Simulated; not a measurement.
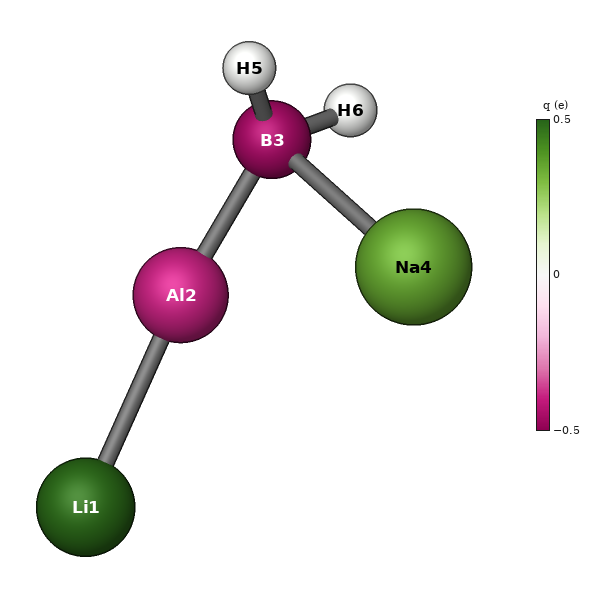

Atoms are coloured by their Mulliken charges. The computed structure is the end point of a PBE0-D4/def2-TZVP optimisation. No frequency run is at hand to confirm it as a minimum. Method: RKS PBE0-D4/def2-TZVP.

### Which atom carries the highest charge (most positive or least negative)?

Li1 (0.48 e).

### And the lowest?

B3 (−0.45 e).

List the Mulliken charges.

| atom | value (e) |
| --- | --- |
| Li1 | 0.48 |
| Al2 | −0.39 |
| B3 | −0.45 |
| Na4 | 0.34 |
| H5 | 0.01 |
| H6 | 0.01 |

Mulliken values depend strongly on the basis set and can even reverse the polarity of a bond.

The PBE0-D4/def2-TZVP run behind this (6 atoms in its input) took 28 s of wall time on 2 threads of Arm Neoverse V1. The host was shared, and the program was a development build.
